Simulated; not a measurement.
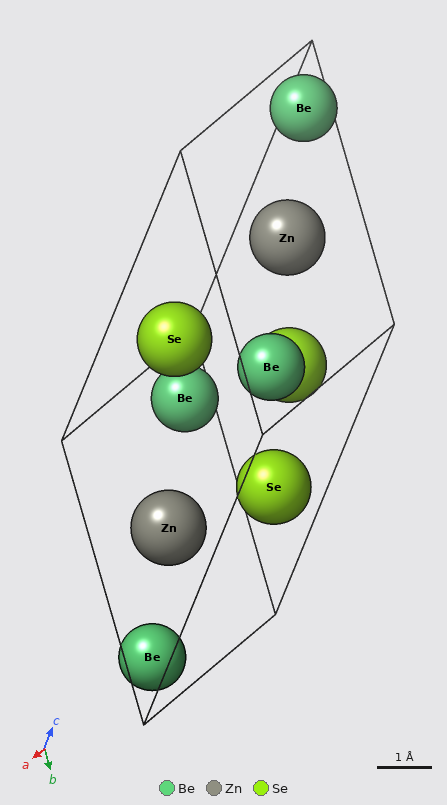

The image is a spheres-only drawing of a crystal, viewed slightly off an axis. The wireframe shows the simulation cell.

Input deck:
```yaml
crystal:
  lattice:
    - [-1.8871845406, 1.8871845406, 8.1287059405]
    - [1.8871845406, -1.8871845406, 8.1287059405]
    - [1.8871845406, 1.8871845406, -8.1287059405]
  atoms:
    - { symbol: Be, position: [0.827998996, 0.827998996, 0.0] }
    - { symbol: Be, position: [0.172001004, 0.172001004, 0.0] }
    - { symbol: Zn, position: [0.5, 0.5, 0.0] }
    - { symbol: Se, position: [0.4045472051, 0.9045472051, 0.5] }
    - { symbol: Se, position: [0.0954527949, 0.5954527949, 0.5] }
    - { symbol: Se, position: [0.75, 0.25, 0.5] }
basis:
  ecutwfc: 500
kpoints:
  mp_grid: { grid: [8, 8, 8] }
  band_path:
    path:
      - [[0.0, 0.0, 0.0], [0.0, 0.0, 0.5], [0.25, 0.25, 0.25], [0.0, 0.5, 0.0], [0.0, 0.0, 0.0], [0.5, 0.5, -0.5], [0.26347491, 0.73652509, -0.26347491]]
      - [[-0.26347491, 0.26347491, 0.26347491], [0.0, 0.0, 0.0]]
      - [[0.0, 0.0, 0.5], [-0.02694982, 0.02694982, 0.5]]
      - [[0.5, 0.5, -0.02694982], [0.5, 0.5, -0.5]]
    npoints: 14
hamiltonian:
  xc: r2scan
scf:
  occupations: { method: gaussian, width: 0.02 }
  n_extra_bands: 15
output:
  forces: true
  stress: true
  eigenvalues: true
  populations: true
  dos: { projected: true, de: 0.02, nscf_kmesh: { grid: [12, 12, 12] } }
  bader: true
  write_density: true
  write_potential: true
  elf: true
  volumetric_format: npy
```
Run as:
```sh
dft run input.yaml --threads 1 --pin off --max-ram 2560MiB --backend cpu --events-out ev --progress --plain --runs-dir out
```

Setup: DFT r2SCAN, scalar-relativistic, plane waves, PAW; a cutoff energy of 500 eV, an 8×8×8 mesh of k-points, Gaussian smearing of 0.02 eV, no spin polarisation.

> What net charge does each kind of atom have (Bader)?

Be +1.64 e; Zn +0.82 e; Se -1.63 to -1.23 e.

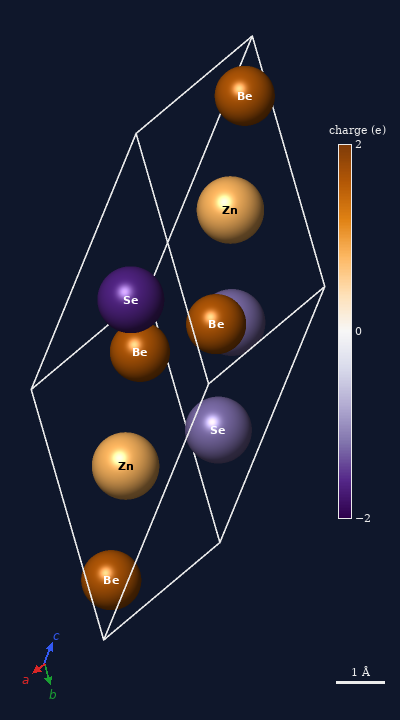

The atoms coloured by those charges.

Provenance: a structure type filled with these elements by a generator (whether the compound takes this form wasn't checked). Earlier steps of the study, as a rule a relaxation of our own, may have changed the cell and positions, so they can lie some per cent off the listed ones. A calculation with the program used it as input.

The r2SCAN single point behind this (6 atoms in its input) took 2.6 min on one thread of Intel Xeon 6975P-C (Granite Rapids), with a peak memory of 1.1 GiB. The host was shared, and the program was a development build.
